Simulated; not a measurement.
# FH3OSi···SiH4: what the fields show

The calculation's input:

```
crystal:
  periodic: [false, false, false]
  atoms:
    - {symbol: Si, position_ang: [-1.440787, 0.027694, 1.095578]}
    - {symbol: F, position_ang: [-1.503512, -1.356865, 0.304454]}
    - {symbol: H, position_ang: [-2.792293, 0.232399, 1.667472]}
    - {symbol: H, position_ang: [-1.037000, 1.083394, 0.147771]}
    - {symbol: O, position_ang: [-0.295485, -0.012207, 2.253385]}
    - {symbol: H, position_ang: [1.574981, -0.456957, -0.331676]}
    - {symbol: Si, position_ang: [1.501262, 0.112399, -1.700453]}
    - {symbol: H, position_ang: [-0.441737, -0.543740, 3.036810]}
    - {symbol: H, position_ang: [0.229141, -0.299554, -2.344764]}
    - {symbol: H, position_ang: [1.557848, 1.594513, -1.622392]}
    - {symbol: H, position_ang: [2.647481, -0.381078, -2.506085]}
basis:
  gaussian: {orbitals: def2-TZVPP}
hamiltonian: {xc: pbe0, dispersion: d4}
output: {orbitals: {seedname: orbitals}}
```

Launched as:

```sh
dft run in.yaml --threads 4 --pin off --events-out ev --progress --plain --max-ram 9574MiB
```

The reactant side of a reaction path; geometry: PBE0-D4/def2-TZVP.

Computed with RKS PBE0-D4/def2-TZVPP.

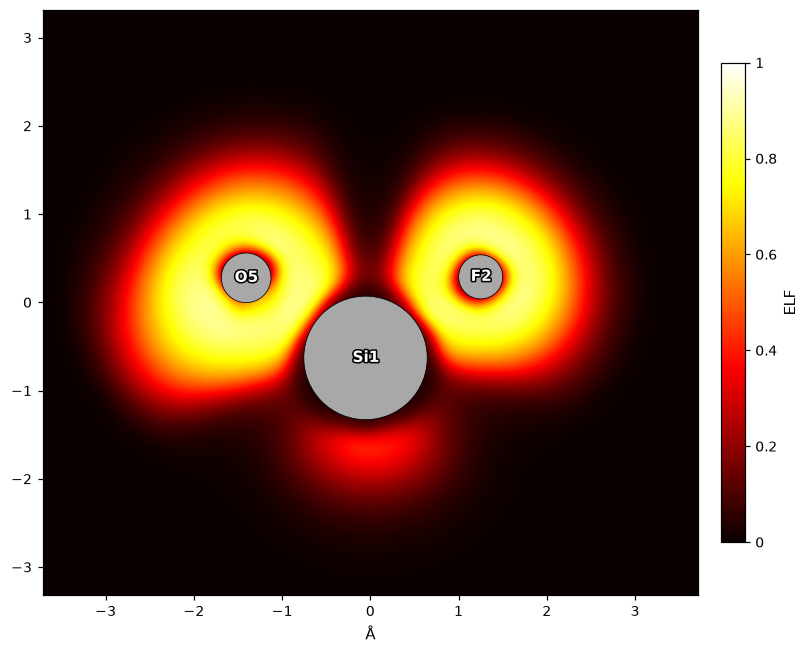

Figure 1. ELF on the plane of atoms F2, Si1 and O5. Grey discs cover the atomic cores.

### What does the map show?

- Atoms in the plane: Si, F and O.
- Si–F (1.60 Å): the ELF peaks at about 0.85 in the valence shell of F, 0.6 Å from its nucleus, and is about 0.55 at the midpoint.
- Si–O (1.63 Å): the ELF peaks at about 0.90 between the atoms; a shared but strongly polarised pair.
- The ELF also peaks beside O5 and F2, away from the bonds: lone-pair regions.

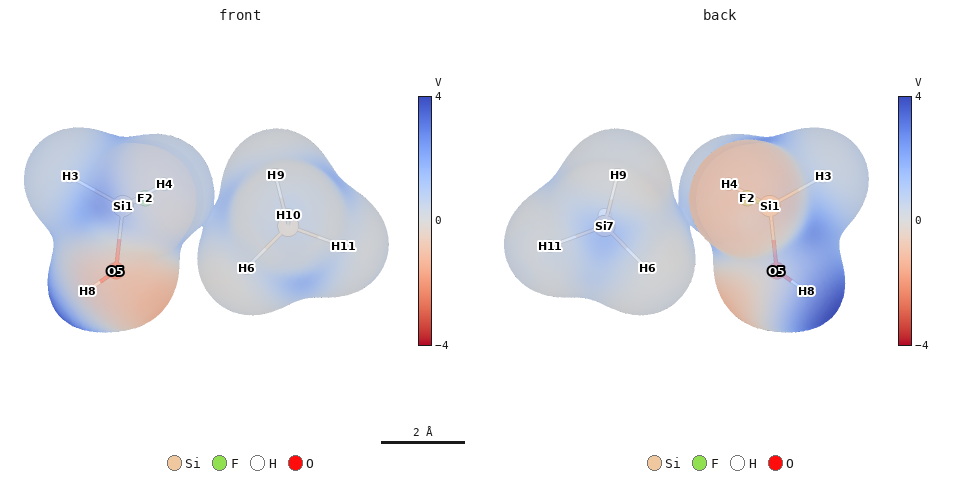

Figure 2. The electrostatic potential painted on the density surface at 0.004 e/bohr³, seen from the front and from behind; the colour scale runs from red (negative) to blue (positive).

### Which sites attract a positive test charge, and which a negative one?

A positive charge is drawn to the negative regions and a negative charge to the positive ones. The most negative region (about −1.2 V) lies over O5, the most positive (about +3.8 V) over H8. O5 is a likely acceptor of a hydrogen bond.

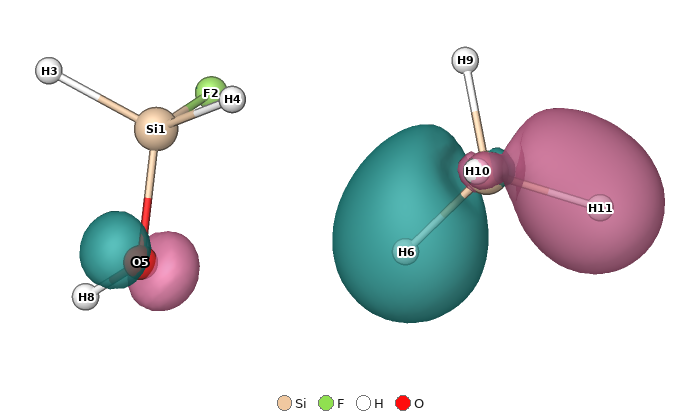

Figure 3. The HOMO−1 at ±0.15 Å⁻³ᐟ² (teal and pink are the two phases), seen across its widest extent.

### What is the character of this orbital?

It lies mainly on Si7 (about 40 %), H6 (about 25 %), H11 (about 20 %) and O5 (about 5 %). Its energy is −9.66 eV.

The PBE0-D4/def2-TZVPP run behind this (11 atoms in its input) took 10 s of wall time on 4 threads of Intel Xeon at 2.5 GHz. The host was shared with other jobs. The program was a development build.
